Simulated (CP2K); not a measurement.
# Core excitations of 2-cyanofuran, part 3 of 3

Wanted: line positions and strengths at the C K edge of 2-cyanofuran.

CP2K 2026.2; core excitations of 2-cyanofuran by linear-response TDDFT with core-valence separation.

So far. Step 5 (Another functional, C K edge): Against PBEh(45%) in aug-cc-pVDZ, the leading lines move by +3.99 eV (C2, to 286.11), +4.16 eV (C3, to 287.27), +4.04 eV (C4, to 285.51), +4.09 eV (C5, to 286.18) and +3.96 eV (C6, to 286.42); the strength of C2's goes from 0.0361 to 0.0579.

**7. Another basis, C K edge**

Level of this step: core excitations by linear-response TDDFT with core-valence separation, all-electron GAPW, PBEh(45%) (CP2K).

Changed: basis from aug-cc-pVDZ to 6-311G**.

Contents of run.inp:

```
&GLOBAL
  PROJECT mol
  RUN_TYPE ENERGY
  PRINT_LEVEL LOW
  PREFERRED_DIAG_LIBRARY SCALAPACK
&END GLOBAL
&FORCE_EVAL
  &DFT
    BASIS_SET_FILE_NAME EMSL_BASIS_SETS
    POTENTIAL_FILE_NAME POTENTIAL
    AUTO_BASIS RI_XAS MEDIUM
    CHARGE 0
    &MGRID
      CUTOFF 300
      REL_CUTOFF 50
      NGRIDS 5
    &END MGRID
    &QS
      METHOD GAPW
    &END QS
    &POISSON
      PERIODIC NONE
      PSOLVER WAVELET
    &END POISSON
    &SCF
      SCF_GUESS ATOMIC
      EPS_SCF 1.0E-07
      MAX_SCF 60
    &END SCF
    &XC
      &XC_FUNCTIONAL
        &HYB_GGA_XC_PBEH
          _BETA 0.45
        &END HYB_GGA_XC_PBEH
      &END XC_FUNCTIONAL
      &HF
        FRACTION 0.45
        &MEMORY
          MAX_MEMORY 4800
        &END MEMORY
      &END HF
    &END XC
    &XAS_TDP
      &DONOR_STATES
        DEFINE_EXCITED BY_INDEX
        ATOM_LIST 2 3 4 5 6
        STATE_TYPES 1s 1s 1s 1s 1s
        N_SEARCH 7
        LOCALIZE
      &END DONOR_STATES
      TAMM_DANCOFF T
      N_EXCITED 30
      GRID C 150 200
      &KERNEL
        RI_REGION 3
        &XC_FUNCTIONAL
          &HYB_GGA_XC_PBEH
            _BETA 0.45
          &END HYB_GGA_XC_PBEH
        &END XC_FUNCTIONAL
        &EXACT_EXCHANGE
          FRACTION 0.45
        &END EXACT_EXCHANGE
      &END KERNEL
    &END XAS_TDP
    &LOCALIZE
    &END LOCALIZE
  &END DFT
  &SUBSYS
    &CELL
      ABC 14 14 14
      PERIODIC NONE
    &END CELL
    &TOPOLOGY
      &CENTER_COORDINATES
      &END CENTER_COORDINATES
    &END TOPOLOGY
    &COORD
      N     3.330410   -0.676048    0.206959
      C     2.189108   -0.433791    0.153096
      C     0.807946   -0.164295    0.075142
      C     0.081580    0.969923   -0.208559
      C    -1.290313    0.586767   -0.167932
      C    -1.311354   -0.747959    0.137519
      O    -0.042277   -1.232337    0.293328
      H     0.492507    1.950591   -0.419808
      H    -2.152564    1.219530   -0.345584
      H    -2.105044   -1.472382    0.275840
    &END COORD
    &KIND N
      BASIS_SET 6-311G**
      POTENTIAL ALL
    &END KIND
    &KIND C
      BASIS_SET 6-311G**
      POTENTIAL ALL
    &END KIND
    &KIND O
      BASIS_SET 6-311G**
      POTENTIAL ALL
    &END KIND
    &KIND H
      BASIS_SET 6-311G**
      POTENTIAL ALL
    &END KIND
  &END SUBSYS
&END FORCE_EVAL
```

Run with:

```bash
$ OMP_NUM_THREADS=2 cp2k.psmp -i run.inp -o run.out
```

Numbers of over 12 decimals in the logs are rounded to 6 here.

What it wrote:

```text
 [... SCF ...]
 Total energy:                                              -321.974683
 [...]
  # Start of calculations for donor state of type 1s for atom   4 of kind C
    The following localized MO(s) have been associated with the donor state(s)
    based on the overlap with the components of a minimal STO basis:
                                             Spin   MO index     overlap(sum)
                                                1          6          0.99876
[...]
Mulliken population analysis retricted to the associated MO(s) yields:
                                                  Spin  MO index     charge
                                                     1         3      1.000
    Calculations done:
    First singlet XAS excitation energy (eV):                282.874401
  !===========================================================================!
  !     End of TDDFPT driven X-rays absorption spectroscopy calculations      !
  !===========================================================================!
 ENERGY| Total FORCE_EVAL ( QS ) energy [hartree]           -321.974683
```

Elapsed: 59 s, on 2 threads of Arm Neoverse V2, shared host; peak memory 1.7 GiB; 94 s of CPU time.

Against PBEh(45%) in aug-cc-pVDZ, the leading lines move by -0.30 eV (C2, to 281.82), -0.24 eV (C3, to 282.87), -0.26 eV (C4, to 281.21), -0.24 eV (C5, to 281.85) and -0.26 eV (C6, to 282.20).

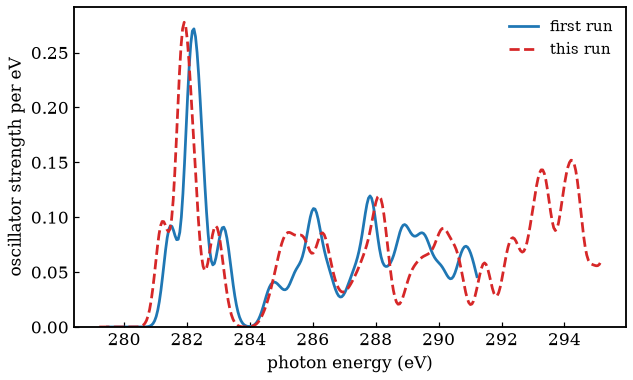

This run beside the first.

**8. Full TDDFT, C K edge**

Changed: the Tamm–Dancoff approximation dropped. The orbitals of the earlier run with this functional and basis are copied in, so most of the SCF is skipped.

Contents of run.inp:

```
&GLOBAL
  PROJECT mol
  RUN_TYPE ENERGY
  PRINT_LEVEL LOW
  PREFERRED_DIAG_LIBRARY SCALAPACK
&END GLOBAL
&FORCE_EVAL
  &DFT
    BASIS_SET_FILE_NAME EMSL_BASIS_SETS
    POTENTIAL_FILE_NAME POTENTIAL
    AUTO_BASIS RI_XAS MEDIUM
    CHARGE 0
    &MGRID
      CUTOFF 300
      REL_CUTOFF 50
      NGRIDS 5
    &END MGRID
    &QS
      METHOD GAPW
    &END QS
    &POISSON
      PERIODIC NONE
      PSOLVER WAVELET
    &END POISSON
    &SCF
      SCF_GUESS RESTART
      EPS_SCF 1.0E-07
      MAX_SCF 60
    &END SCF
    &XC
      &XC_FUNCTIONAL
        &HYB_GGA_XC_PBEH
          _BETA 0.45
        &END HYB_GGA_XC_PBEH
      &END XC_FUNCTIONAL
      &HF
        FRACTION 0.45
        &MEMORY
          MAX_MEMORY 4800
        &END MEMORY
      &END HF
    &END XC
    &XAS_TDP
      &DONOR_STATES
        DEFINE_EXCITED BY_INDEX
        ATOM_LIST 2 3 4 5 6
        STATE_TYPES 1s 1s 1s 1s 1s
        N_SEARCH 7
        LOCALIZE
      &END DONOR_STATES
      TAMM_DANCOFF F
      N_EXCITED 30
      GRID C 150 200
      &KERNEL
        RI_REGION 3
        &XC_FUNCTIONAL
          &HYB_GGA_XC_PBEH
            _BETA 0.45
          &END HYB_GGA_XC_PBEH
        &END XC_FUNCTIONAL
        &EXACT_EXCHANGE
          FRACTION 0.45
        &END EXACT_EXCHANGE
      &END KERNEL
    &END XAS_TDP
    &LOCALIZE
    &END LOCALIZE
  &END DFT
  &SUBSYS
    &CELL
      ABC 14 14 14
      PERIODIC NONE
    &END CELL
    &TOPOLOGY
      &CENTER_COORDINATES
      &END CENTER_COORDINATES
    &END TOPOLOGY
    &COORD
      N     3.330410   -0.676048    0.206959
      C     2.189108   -0.433791    0.153096
      C     0.807946   -0.164295    0.075142
      C     0.081580    0.969923   -0.208559
      C    -1.290313    0.586767   -0.167932
      C    -1.311354   -0.747959    0.137519
      O    -0.042277   -1.232337    0.293328
      H     0.492507    1.950591   -0.419808
      H    -2.152564    1.219530   -0.345584
      H    -2.105044   -1.472382    0.275840
    &END COORD
    &KIND N
      BASIS_SET aug-cc-pVDZ
      POTENTIAL ALL
    &END KIND
    &KIND C
      BASIS_SET aug-cc-pVDZ
      POTENTIAL ALL
    &END KIND
    &KIND O
      BASIS_SET aug-cc-pVDZ
      POTENTIAL ALL
    &END KIND
    &KIND H
      BASIS_SET aug-cc-pVDZ
      POTENTIAL ALL
    &END KIND
  &END SUBSYS
&END FORCE_EVAL
```

What it wrote:

```text
 [... SCF ...]
 Total energy:                                              -321.944787
 [...]
  # Start of calculations for donor state of type 1s for atom   4 of kind C
    The following localized MO(s) have been associated with the donor state(s)
    based on the overlap with the components of a minimal STO basis:
                                             Spin   MO index     overlap(sum)
                                                1          6          0.97952
[...]
Mulliken population analysis retricted to the associated MO(s) yields:
                                                  Spin  MO index     charge
                                                     1         3      0.986
    Calculations done:
    First singlet XAS excitation energy (eV):                283.112498
  !===========================================================================!
  !     End of TDDFPT driven X-rays absorption spectroscopy calculations      !
  !===========================================================================!
 ENERGY| Total FORCE_EVAL ( QS ) energy [hartree]           -321.944787
```

Wall time 38 s (2 threads); peak memory 2.2 GiB; 66 s of CPU time.

Against PBEh(45%) in aug-cc-pVDZ, the leading lines stay where they were.

**9. The C K edge level by level**

```csv
level,exact exchange (%),C2 (eV),C3 (eV),C4 (eV),C5 (eV),C6 (eV)
PBEh(45%),45,282.12,283.11,281.47,282.09,282.46
PBEh(60%),60,286.11,287.27,285.51,286.18,286.42
PBEh(45%) + GW2X,45,288.58,288.59,287.28,288.05,288.23
PBEh(60%) + GW2X,60,287.18,287.33,285.89,286.69,286.79
```

Leading lines.

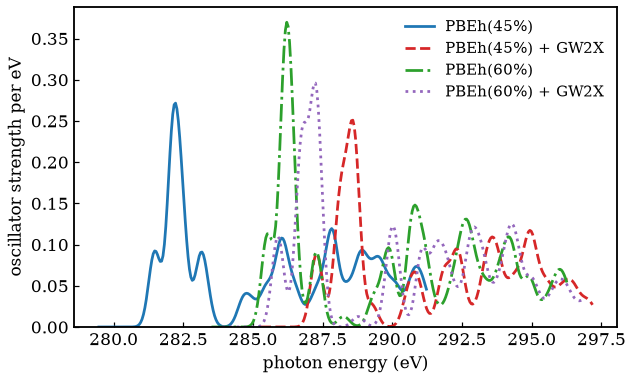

The spectrum at each level.

**10. Outcome**

* C 1s ionisation energy, PBEh(45%) + GW2X: C2 294.02, C3 294.33, C4 293.02, C5 292.83 and C6 294.18 eV
* C K edge, leading lines, PBEh(45%) + GW2X: C2 288.58 eV, C3 288.59 eV, C4 287.28 eV, C5 288.05 eV and C6 288.23 eV

With GW2X the ionisation energy of C2 follows the functional less (294.02 and 294.22 eV) than the term value does (5.44 and 7.04 eV). At the C K edge the leading line of C2 moves from 282.1 eV (PBEh(45%)) to 286.1 eV (PBEh(60%)); with GW2X it lies at 288.6 eV (PBEh(45%)) and 287.2 eV (PBEh(60%)). At PBEh(45%) + GW2X the leading lines run from C4 (bonded to 2 C and H) to C3 (bonded to 2 C and O) over 1.31 eV. Lines are vertical, at one geometry, with no vibrational structure. GW2X ionisation energies and lines can be off by 1 to 2 eV either way, and a good line position may hide errors that cancel. These values hold no scalar relativity, about 0.1 eV for C 1s. Rydberg lines, and the discretised continuum above threshold, depend on the basis and the box.

[Banner, clock and machine lines of the logs are left out without a mark of their own.]

[Logs are printed without paths, hosts, clocks, repeated set-up lines and the standing remarks that a program may print on its own settings, such as how far it seeks lower states.]

[Hosts, paths, dates, database ids (printed as entryN), source tags and the programs' standing remarks are cut or masked in the printed files.]
